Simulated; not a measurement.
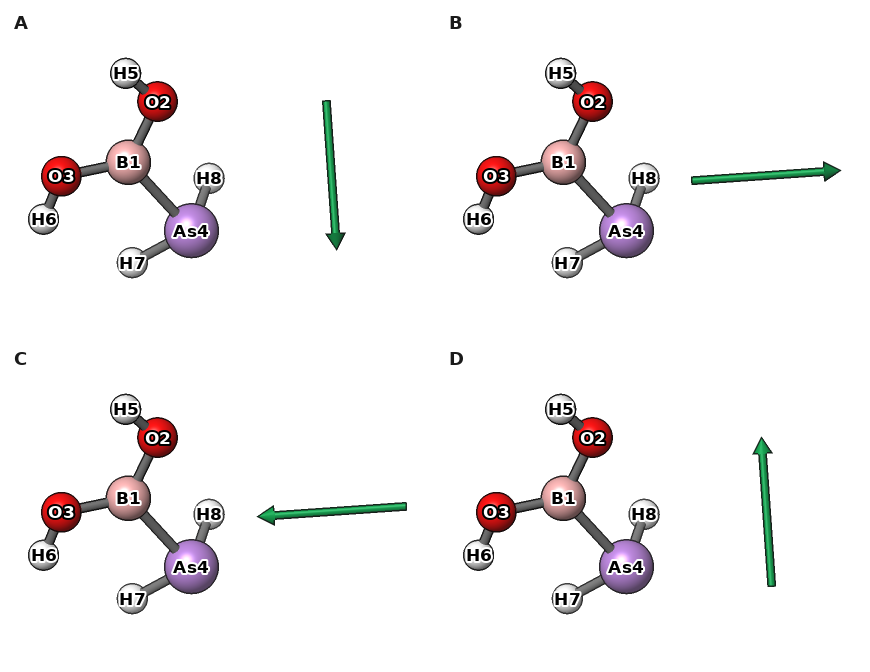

The same molecule four times, each with an arrow. Computed geometry: PBE0-D4/def2-TZVP optimisation. Level of theory: RKS PBE0-D4/def2-TZVP.

Which arrow points along the dipole moment, from the negative to the positive end?

C. The dipole moment is 1.75 D; it points from the side of H8 to the side of H6 (the outermost atoms at the two ends).

Cost: a run of the PBE0-D4/def2-TZVP vibrational analysis behind this (8 atoms in its input) took 39 s on 8 threads of Arm Neoverse V2. The host was shared, and the program was a development build.
